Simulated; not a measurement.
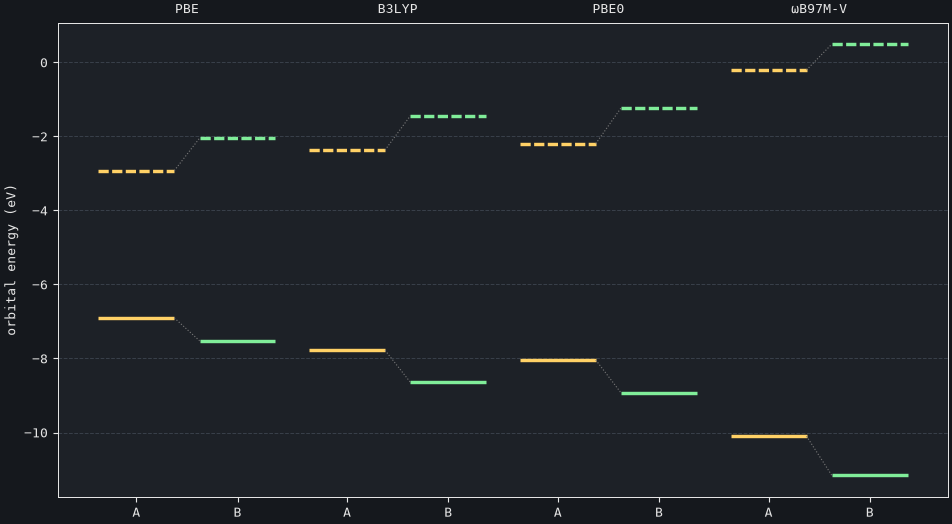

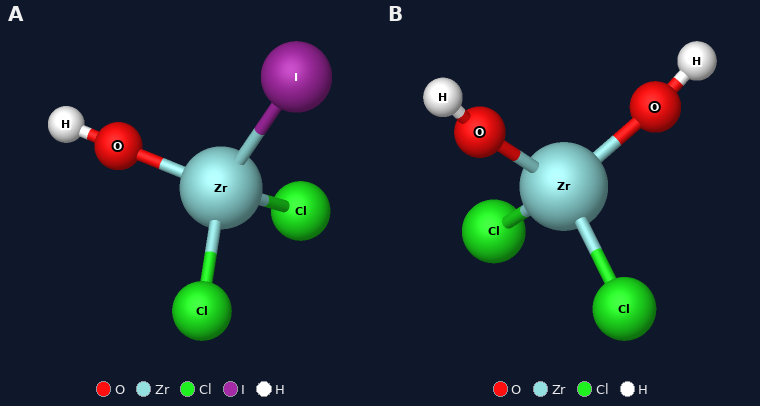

One change: A, ZrHOICl₂ (SMILES [OH][Zr]([Cl])([Cl])[I]), becomes B, ZrH₂O₂Cl₂ (SMILES [OH][Zr]([OH])([Cl])[Cl]). I on Zr is replaced by OH. HOMO (solid) and LUMO (dashed) computed in def2-TZVPP at PBE0-D4/def2-TZVP geometries, both minima by their frequencies, gas phase. Empty levels above zero depend strongly on the basis.

> What does the change do to HOMO and LUMO?

PBE: the HOMO falls by 0.62 eV, the LUMO rises by 0.88 eV, and the separation goes from 3.98 to 5.48 eV. B3LYP: the HOMO falls by 0.86 eV, the LUMO rises by 0.92 eV, and the separation goes from 5.41 to 7.20 eV. PBE0: the HOMO falls by 0.89 eV, the LUMO rises by 0.97 eV, and the separation goes from 5.85 to 7.70 eV. ωB97M-V: the HOMO falls by 1.06 eV, the LUMO rises by 0.70 eV, and the separation goes from 9.90 to 11.65 eV.

> Do the functionals agree on the effect?

They agree on the direction for both levels; the HOMO shift lies between −1.06 and −0.62 eV and the LUMO shift between 0.70 and 0.97 eV, while the separations themselves differ by up to 6.2 eV between functionals.

Note: core potentials past krypton; spin-orbit coupling is left out, and with I it can shift these values.
